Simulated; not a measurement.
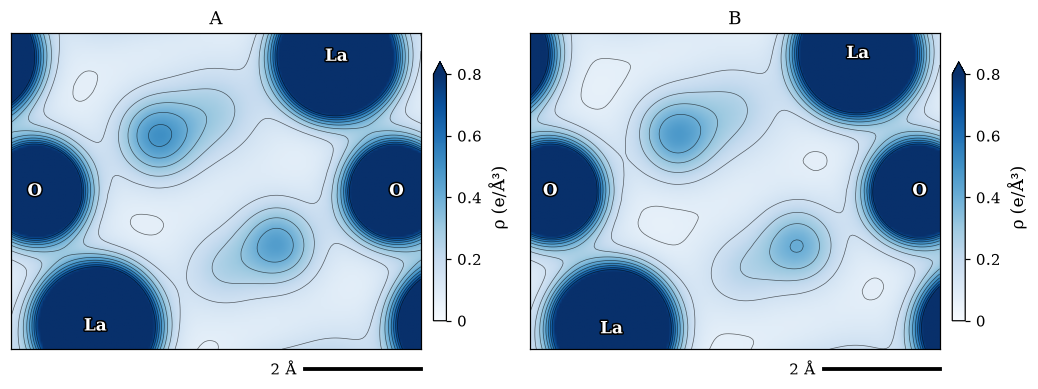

La3NO2. The valence charge density (pseudo) of two cells that differ in size, on the (101̄) plane of each (indices in the axes of the calculation cell), at one length scale and on one colour scale: B has 17.7 Å³ an atom and A 16.6.

Space group Immm; a generated structure, not necessarily the stable one.

These are results of an electronic-structure code, DFT PBE, scalar-relativistic, plane waves, PAW, not measurements.

Core electrons are frozen (PAW), and the valence fields are smoothed inside the atomic spheres.

What changes from the larger cell to the smaller?

From the larger cell to the smaller, one La–O contact goes from 2.61 to 2.55 Å, and the density at its midpoint from 0.3 to 0.34 e/Å³; the pressure goes from 0.0 to 9 GPa.

Of two timed runs behind this (inputs of 6 atoms), the shorter needed 25 s of wall time and the longer 49 s, on 1 to 3 threads of AMD EPYC 9R45 (Zen 5). The hosts were shared, so the times are rough. The program was a development build.
